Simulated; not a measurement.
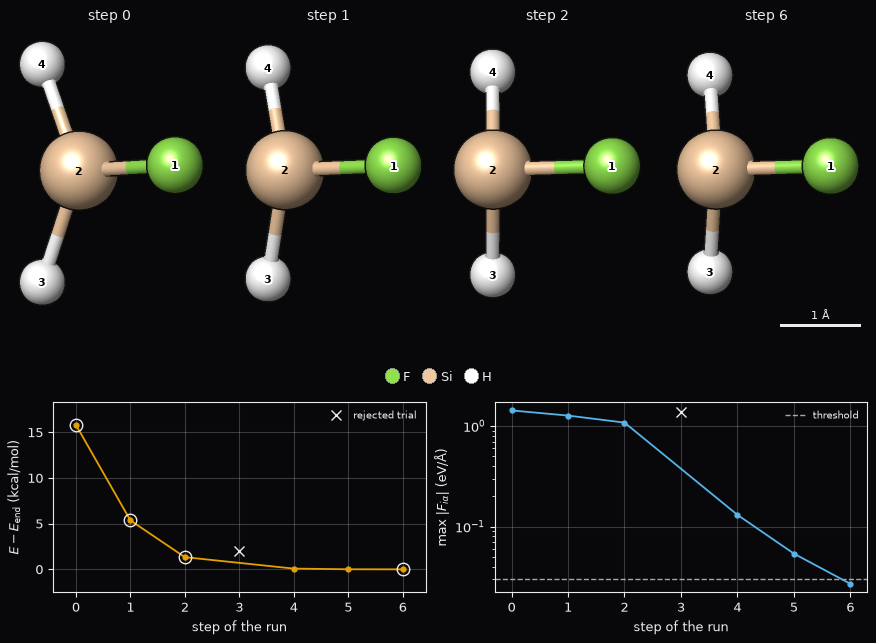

Frames of a relaxation of SiH₂F (multiplicity 2), marked on the history of the run. Style: ball-and-stick. Shown from a free direction.

Level of theory: UKS PBE-D4/def2-SVP. Set-up: force threshold 0.03 eV/Å; at most 250 steps.

What happens along the run?

Over 5 accepted moves (6 points after the start) the energy falls by 15.8 kcal/mol. The largest force component goes from 1.4 to 0.027 eV/Å. The line search rejected the trial step at point 3 of the run, counted from 0. Si2 moves most after the best rigid fit: 0.35 Å. By element the largest moves are Si 0.35 Å, H 0.19 Å, F 0.17 Å. Some distances before and after: F1–Si2 1.706 → 1.644 Å, Si2–H3 1.563 → 1.511 Å. Bond angles that change, for instance: H3–Si2–H4 123.8° → 110.7°, F1–Si2–H3 117.9° → 108.4°. From step 0 to 1: Si2 moves most (0.19 Å), energy −10.5 kcal/mol. From step 1 to 2: Si2 moves most (0.19 Å), energy −4.02 kcal/mol. From step 2 to 6: Si2 moves most (0.05 Å), energy −1.34 kcal/mol.

| step | E − E(0), kcal/mol | largest force component, eV/Å | note |
| --- | --- | --- | --- |
| 0 | 0.00 | 1.4312 |  |
| 1 | -10.46 | 1.2716 |  |
| 2 | -14.49 | 1.0832 |  |
| 3 | -13.82 | 1.3890 | rejected |
| 4 | -15.74 | 0.1313 |  |
| 5 | -15.81 | 0.0541 |  |
| 6 | -15.82 | 0.0271 |  |

Cost: the run behind this (4 atoms in its input) needed 4 s of wall time on 2 threads of Arm Neoverse V2. Command: `dft run in.yaml --threads 2 --pin off --events-out ev --progress --plain --max-ram 4352MiB`. The host was shared with other jobs. The program was a development build.
